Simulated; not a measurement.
# Sn5GeO6: single-point calculation

Sn5GeO6 (12 atoms in the cell), computed with DFT, PBEsol, plane waves, PAW, no spin polarisation.

The structure was made by a generator, so it may or may not be a known phase. Figures and captions count atoms from 1; the log counts them from 0 in places.

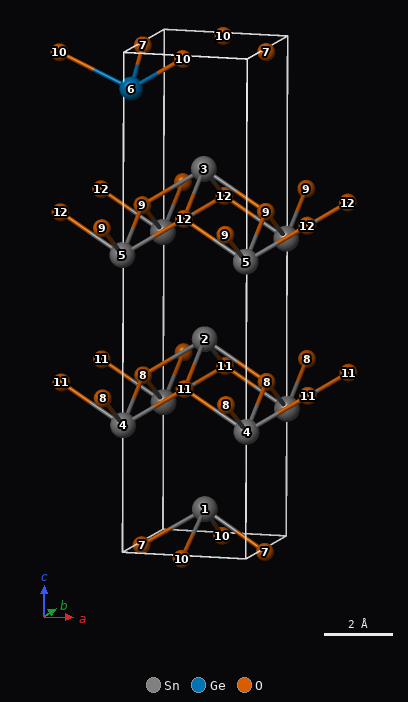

**Figure 1.** The structure as given in the input (ball-and-stick view of the cell of the calculation, seen slightly off an axis; bonded neighbours outside the cell are drawn too; atoms are numbered from 1 in the order of the input).

### The input
```yaml
crystal:
  lattice:
    - [3.8188946388, -0.0007588083, 0.0008867884]
    - [0.0093288543, 3.8817918738, -0.0065610837]
    - [0.0671950988, 0.1447465731, 14.9672774885]
  atoms:
    - { symbol: Sn, position: [0.5021380765, 0.5034841573, 0.0698171665] }
    - { symbol: Sn, position: [0.4988302136, 0.4980394549, 0.4098417672] }
    - { symbol: Sn, position: [0.4918121215, 0.4887363123, 0.7508157208] }
    - { symbol: Sn, position: [0.0016055055, 0.0030773668, 0.2540773722] }
    - { symbol: Sn, position: [0.9950428309, 0.9942287218, 0.5948427131] }
    - { symbol: Ge, position: [0.0445093144, 0.0507535334, 0.9257723908] }
    - { symbol: O, position: [0.9981609718, 0.4782026665, 0.9920730173] }
    - { symbol: O, position: [0.000271522, 0.500757575, 0.3309731605] }
    - { symbol: O, position: [0.9936314955, 0.4919565962, 0.6716580023] }
    - { symbol: O, position: [0.479861266, 0.9983683221, 0.9933433726] }
    - { symbol: O, position: [0.5003583668, 0.0006109338, 0.3330325374] }
    - { symbol: O, position: [0.4937783155, 0.9917843599, 0.6737527794] }
basis:
  ecutwfc: 420
kpoints:
  mp_grid: { grid: [8, 8, 2] }
hamiltonian:
  xc: pbesol
scf:
  occupations: { method: gaussian, width: 0.02 }
output:
  forces: true
  eigenvalues: true
  stress: true
```

Command:
```bash
dft run input.yaml --threads 1 --pin off --max-ram 2560MiB --backend cpu --events-out ev --progress --plain --runs-dir out
```

### Output
```
Engine: dft, x86_64-unknown-linux-gnu
Pseudopotentials: kind: paw
Pseudopotential: Sn, paw, valence charge 14, recommended cutoff 420 eV (normal), Sn.paw
Pseudopotential: Ge, paw, valence charge 14, recommended cutoff 420 eV (normal), Ge.paw
Pseudopotential: O, paw, valence charge 6, recommended cutoff 420 eV (normal), O.paw
Functional definition: PBEsol
  exchange = pbesol_x
  correlation = pbesol_c
Crystal: 12 atoms, lattice volume = 221.881 Å³
Basis set: ecut = 420 eV, 4351 PW (Γ), exchange–correlation on 54×54×216 points (8 copies of the dense FFT grid, shifted against one another)
Bands: 72, of which v1, the nominal top of the filled ones, is band 60 counted from 1 (59 counted from 0)
Symmetry: 1 space group operations
Space group: P1 (ITA 1), of the structure as read, at distance tolerance 6.1e-5 Å
k-points: 68 of 128 (time reversal used)
Non-local potential: Sn, projectors of the file, l = 0: 2, l = 1: 2, l = 2: 2, l = 3: 2
Non-local potential: Ge, projectors of the file, l = 0: 2, l = 1: 2, l = 2: 3, l = 3: 1
Non-local potential: O, projectors of the file, l = 0: 2, l = 1: 2, l = 2: 1
PAW form: soft (Blöchl's): semilocal exchange-correlation on the pseudo side does not see the compensation charge
PAW frozen core: Sn, regenerated for the run's functional, and the local potential with it (the file was generated under x = pbe(κ = 0.804, μ = 0.2195149727645171), c = pbe(β = 0.06672455060314922))
PAW frozen core: Ge, regenerated for the run's functional, and the local potential with it (the file was generated under x = pbe(κ = 0.804, μ = 0.2195149727645171), c = pbe(β = 0.06672455060314922))
PAW frozen core: O, regenerated for the run's functional, and the local potential with it (the file was generated under x = pbe(κ = 0.804, μ = 0.2195149727645171), c = pbe(β = 0.06672455060314922))
PAW one-centre angular grid: Sn, 590 points (default); XC on 64 Gauss nodes
PAW one-centre angular grid: Ge, 590 points (default); XC on 64 Gauss nodes
PAW one-centre angular grid: O, 110 points (default); XC on 64 Gauss nodes
Initial density: superposition of atomic densities (neutral atoms: chi_scale 0, normalization atom), corrected by the library's trained network
Initial wavefunctions: pseudopotential atomic-orbital guess
Functional: x = pbesol(κ = 0.804, μ = 0.12345679012345678), c = pbesol(β = 0.046)
SCF iter   1: F=—  HF=-37367.351702 eV  |F-HF|=—  |Δ(HF+E_count)|=         —  Δρ=1.30e-2  dr2=3.30e-1  ethr=1.77e-3  ⟨swp⟩=6.3  Hψ=20568  notcnv=0  defer=19
preconditioner: auto → Resta (q_TF=auto, 2.463 Å⁻¹)  ε∞=3.3  [insulator: Δε(μ)=0.612 eV  Ē_g=18.036 eV  σ=0.020 eV  W_gap=1.00  n_scr=66 (ndim 8)  ℏωp=27.3 eV  f_vac=0.035  D(μ)=0.00/eV (n_scr^D=0)  ε∞_Penn≈3.3]
SCF iter   2: F=—  HF=-37367.287267 eV  |F-HF|=—  |Δ(HF+E_count)|=   6.44e-2  Δρ=4.88e-3  dr2=4.91e-2  ethr=2.75e-4  ⟨swp⟩=2.8  Hψ=8167  notcnv=0  defer=379
SCF iter   3: F=—  HF=-37367.276928 eV  |F-HF|=—  |Δ(HF+E_count)|=   1.03e-2  Δρ=1.04e-3  dr2=2.49e-3  ethr=4.09e-5  ⟨swp⟩=2.1  Hψ=6646  notcnv=0  defer=175
automatic band count: iteration 3 solves 69 bands in place of 72: the levels show a gap, and the empty bands left out lie too high to hold charge; the band table lists the bands solved (type scf.n_extra_bands for more)
SCF iter   4: F=—  HF=-37367.276944 eV  |F-HF|=—  |Δ(HF+E_count)|=   1.58e-5  Δρ=2.75e-4  dr2=1.68e-4  ethr=2.08e-6  ⟨swp⟩=2.0  Hψ=8684  notcnv=0  defer=175
SCF iter   5: F=—  HF=-37367.277004 eV  |F-HF|=—  |Δ(HF+E_count)|=   6.04e-5  Δρ=1.10e-4  dr2=2.88e-5  ethr=1.40e-7  ⟨swp⟩=2.0  Hψ=8597  notcnv=0  defer=175
SCF iter   6: F=—  HF=-37367.276798 eV  |F-HF|=—  |Δ(HF+E_count)|=   2.06e-4  Δρ=5.89e-5  dr2=8.70e-6  ethr=2.40e-8  ⟨swp⟩=2.0  Hψ=8597  notcnv=0  defer=175
SCF iter   7: F=—  HF=-37367.276799 eV  |F-HF|=—  |Δ(HF+E_count)|=   7.11e-7  Δρ=2.73e-5  dr2=1.75e-6  ethr=7.25e-9  ⟨swp⟩=2.0  Hψ=6557  notcnv=0  defer=175
SCF iter   8: F=—  HF=-37367.276799 eV  |F-HF|=—  |Δ(HF+E_count)|=   5.75e-7  Δρ=7.82e-6  dr2=1.52e-7  ethr=1.46e-9  ⟨swp⟩=2.0  Hψ=8597  notcnv=0  defer=175
SCF iter   9: F=-37367.276799 eV  HF=-37367.276799 eV  |F-HF|=1.51e-9  |Δ(HF+E_count)|=   1.38e-7  Δρ=4.04e-6  dr2=3.93e-8  ethr=8.33e-11  ⟨swp⟩=10.2  Hψ=17743  notcnv=0
SCF 1 converged in 9 iterations: F = -37367.276799 eV  dr2 = 3.93e-8
  greatest PAW one-centre occupation: 0.999 electrons in one spin orbital (limit 2), on the Ge atom at site 5 (counted from 0), in its partial waves of l = 2
SCF converged after 9 iterations
Free energy (F): -37367.276799 eV
Harris-Foulkes:  -37367.276799 eV  (|F-HF|=1.51e-9)
Internal energy: -37367.276799 eV  (E = F + TS)
E sigma→0 (E₀):  -37367.276799 eV
Fermi energy:    8.544325 eV
--- Per-component energies (eV) ---
  E_band       = -746.312611
  E_kinetic    = 2084.492068
  E_local      = -10245.288038  (includes V_loc(G=0)·N_el)
  E_nonlocal   = 555.173456
  E_hartree    = 5127.147754
  E_xc         = -2405.209078
  E_vxc        = -1105.591658  (∫ρ·V_xc dr)
  E_paw        = -23212.326971  (= ΣΔE_a)
  E_vpaw       = -2289.411393  (= ΣTr[D̂ρ^β])
  E_aug_tail   = 0.014643  (compensation charges beyond the density's cutoff)
  E_ewald      = -9273.834495
  E_core_change = 2.553862  (= ΣΔE_core)
  E_smearing   = -0.000000  (= −TS)
  E_closure    = -0.000000  (closes the sum)
  Σ components = -37367.276799   (vs F -37367.276799, Δ=0.00e0)
--- Forces (eV/Å), atoms counted from 1 ---
  atom   1  Sn    -0.00726987    -0.00622957    -0.30323554
  atom   2  Sn     0.00073788     0.00441642    -0.30270645
  atom   3  Sn    -0.00515006    -0.00394209    -0.29195446
  atom   4  Sn     0.00100574    -0.00207909     0.29927588
  atom   5  Sn    -0.00122944    -0.00337494     0.30261920
  atom   6  Ge     0.04935864     0.05457731     0.27124179
  atom   7  O      0.01895538    -0.06441009     0.01928394
  atom   8  O     -0.00151077     0.00025763     0.00692191
  atom   9  O      0.00021604     0.00116103     0.00713143
  atom  10  O     -0.05744069     0.02082439     0.00721694
  atom  11  O      0.00071186    -0.00153043    -0.00602538
  atom  12  O      0.00160647     0.00032749    -0.00979668
  max |Σ_I F_I| component: 2.74e-5 eV/Å
--- Stress (GPa, compression-positive) ---
       -4.000667       0.020633      -0.024008
        0.020633      -4.021710      -0.036596
       -0.024008      -0.036596      -3.247120
  P = ⅓ Tr σ = -3.7565 GPa (-37.565 kbar)
--- Band table (eV; the first three rows and the last of 68) ---
  k-point 0: bands = ["-16.4036", "-16.3962", "-16.3321", "-16.3143", "-16.2527", "-13.3012", "-13.2909", "-13.1069", "-12.9419", "-12.9292", "-12.9164", "-12.9149", "-12.9017", "-12.9005", "-12.8918", "-12.8776", "-12.8704", "-12.8563", "-12.8527", "-12.8502", "-12.8423", "-12.8409", "-12.8378", "-12.8359", "-12.8321", "-12.8291", "-12.8284", "-12.8200", "-12.8156", "-12.8118", "-11.4526", "-11.3038", "-11.2928", "-9.0486", "-8.8343", "-8.8264", "-0.4115", "-0.0970", "0.7464", "2.1100", "2.3473", "2.3965", "2.4717", "2.5048", "2.5823", "2.6151", "3.9566", "4.1306", "4.7687", "5.1588", "5.1820", "5.4008", "5.4821", "5.4891", "5.5143", "5.5229", "5.6678", "6.9930", "7.3330", "8.1251", "9.5517", "10.0532", "10.3136", "11.6425", "11.7925", "11.9590", "12.0112", "12.2729", "12.3441"]
  k-point 1: bands = ["-16.4036", "-16.3962", "-16.3321", "-16.3143", "-16.2527", "-13.3012", "-13.2909", "-13.1069", "-12.9419", "-12.9292", "-12.9164", "-12.9150", "-12.9017", "-12.9004", "-12.8918", "-12.8776", "-12.8704", "-12.8563", "-12.8527", "-12.8503", "-12.8423", "-12.8411", "-12.8378", "-12.8360", "-12.8318", "-12.8290", "-12.8283", "-12.8200", "-12.8157", "-12.8119", "-11.4526", "-11.3044", "-11.2923", "-9.0486", "-8.8343", "-8.8264", "-0.4867", "0.1884", "0.4227", "2.2507", "2.3779", "2.4658", "2.5079", "2.5782", "2.6178", "2.8150", "2.9650", "4.7518", "4.8257", "5.1651", "5.1813", "5.4058", "5.4819", "5.4892", "5.5141", "5.5229", "5.6698", "6.5048", "7.6708", "8.1419", "9.5649", "10.1026", "10.1825", "11.5101", "11.7276", "11.9844", "12.2819", "12.4479", "12.5419"]
  k-point 2: bands = ["-16.4027", "-16.3956", "-16.3333", "-16.3141", "-16.2529", "-13.2934", "-13.2833", "-13.0998", "-12.9433", "-12.9307", "-12.9161", "-12.9138", "-12.9032", "-12.9010", "-12.8946", "-12.8816", "-12.8808", "-12.8741", "-12.8652", "-12.8631", "-12.8521", "-12.8511", "-12.8486", "-12.8425", "-12.8364", "-12.8300", "-12.8230", "-12.8160", "-12.8147", "-12.8057", "-11.3532", "-11.1858", "-11.1746", "-9.1269", "-8.9103", "-8.9025", "-0.3594", "-0.0283", "0.7083", "2.0880", "2.3190", "2.4459", "2.4740", "2.5713", "2.6775", "2.7087", "3.5715", "3.7380", "4.7101", "4.9605", "4.9993", "5.3023", "5.3591", "5.3642", "5.4577", "5.6280", "5.7027", "7.1540", "7.4459", "8.1597", "9.8357", "10.3735", "10.6737", "10.9118", "10.9872", "11.8948", "12.1557", "12.1996", "12.9350"]
  k-point 67: bands = ["-16.4100", "-16.3634", "-16.3502", "-16.3135", "-16.2556", "-13.2369", "-13.2359", "-13.2231", "-13.2221", "-13.0362", "-13.0036", "-12.9167", "-12.9011", "-12.8969", "-12.8959", "-12.8862", "-12.8723", "-12.8680", "-12.8655", "-12.8649", "-12.8473", "-12.8264", "-12.8254", "-12.8185", "-12.8062", "-12.8059", "-12.8010", "-12.7970", "-12.7962", "-12.7792", "-10.0692", "-9.8817", "-9.7030", "-9.6962", "-9.6894", "-9.6825", "-1.0675", "-0.3542", "-0.3192", "-0.3053", "-0.2734", "-0.2525", "3.1844", "3.2240", "3.4326", "3.4490", "3.4670", "3.5342", "5.7903", "5.9550", "6.0691", "6.1361", "6.1438", "6.1479", "6.1635", "6.1656", "6.2672", "6.4237", "6.4457", "6.5412", "9.1722", "9.1849", "9.3430", "9.3575", "11.0101", "11.1087", "12.0571", "12.1643", "13.0466"]
```

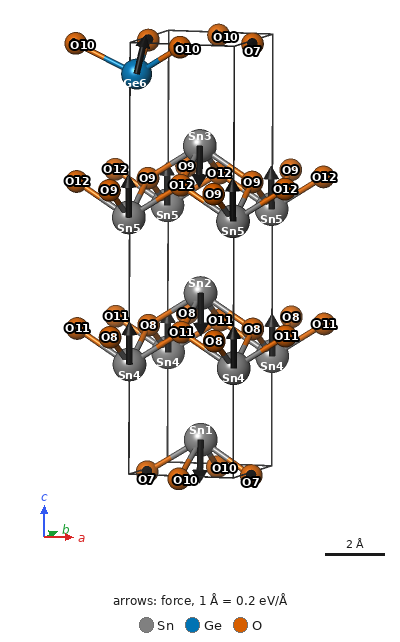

**Figure 2.** Forces on the atoms as black arrows (ball-and-stick view of the cell of the calculation, seen slightly off an axis; bonded neighbours outside the cell are drawn too; atoms are numbered from 1 in the order of the input); the smallest are left out. The largest act on Sn1, Sn2, Sn4, Sn5 (0.30 eV/Å); Sn3 (0.29 eV/Å); Ge6 (0.28 eV/Å). The geometry is not a stationary point of this energy.

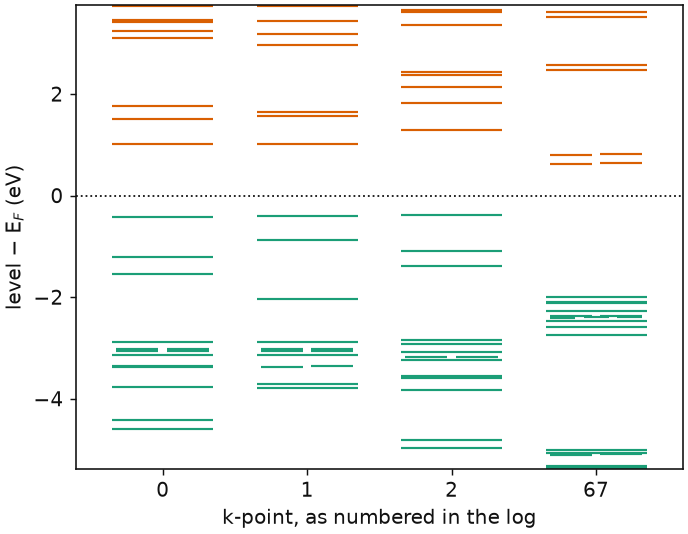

**Figure 3.** Kohn–Sham levels near the Fermi level (dotted) at the few k-points that the log prints; levels within 0.02 eV of each other stand side by side. Among these points the highest filled and lowest empty levels are 1.01 eV apart; the gap on the full mesh, 0.71 eV, has an edge at a point that isn't printed.

### Summary

```csv
quantity,value
outcome,converged
space group (tolerance 0.01 Å),P1 (1)
electrons treated,120
free energy,−37367.2768 eV
Fermi energy,8.544 eV
gap on the k-point mesh,0.71 eV
pressure,−3.76 GPa
largest force (length of the vector),0.303 eV/Å
hardware,"1 thread of Intel Xeon (Sapphire Rapids), 128 GiB of memory available, shared host"
wall time,86 s
peak memory,1 GiB
```

### Remarks

Settings chosen away from the usual ones: hamiltonian.xc set to pbesol (from pbe).
